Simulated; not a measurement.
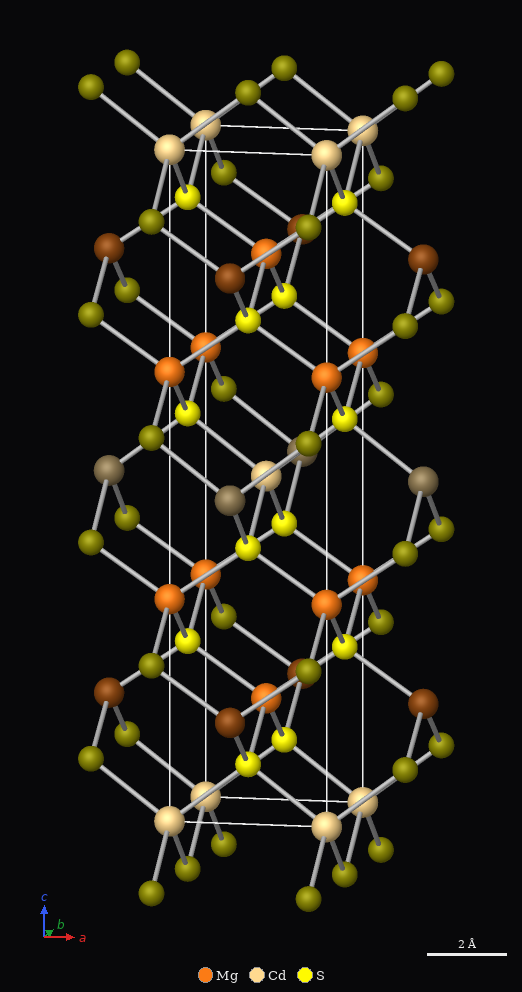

Drawn in the ball-and-stick manner and seen slightly off an axis. One conventional unit cell is framed, with atoms on its boundary repeated. The bonded neighbours beyond the faces are included, in fainter colours.

Mg$_{2}$CdS$_{3}$, space group I-4m2 (No. 119), a = 4.090 Å, b = 4.090 Å, c = 17.249 Å, α = 90.00°, β = 90.00°, γ = 90.00°. Source of the structure: a structure type filled with these elements by a generator (whether the compound takes this form wasn't checked). Earlier steps of the study, as a rule a relaxation of our own, may have changed the cell and positions, so they can lie some per cent off the listed ones. A calculation with the program used it as input.

This one geometry was computed with an electronic-structure code (DFT, plane waves, PAW) at three levels of theory: r2SCAN, HSE06 and PBE.

How does the band gap change with the level of theory?

PBE: a gap of 2.38 eV, direct; r2SCAN: a gap of 2.92 eV, direct; HSE06: a gap of 3.41 eV, direct.

Collect the results in a table.

| level | cutoff (eV) | k-mesh of the run's cell | gap (eV) | pressure (GPa) |
| --- | --- | --- | --- | --- |
| r2SCAN | 500 | 10×10×10 | 2.92 | -1.2 |
| HSE06 | 420 | 6×6×6 | 3.41 | -1.1 |
| PBE | 420 | 10×10×10 | 2.38 | 0.0 |

Gaps are taken on the k-mesh, the band path or extra points of each run.

Wall time of the runs with 6 atoms in the input: PBE single point, 81 s; r2SCAN single point, 2.2 min; HSE06 single point, 18 min. They ran on 4 threads of Arm Neoverse V2. Launch command: `dft run input.yaml --threads 4 --pin off --max-ram 8192MiB --backend cpu --events-out ev --progress --plain --runs-dir out`. This isn't a like-for-like benchmark. The hosts were shared with other jobs. The program was a development build.
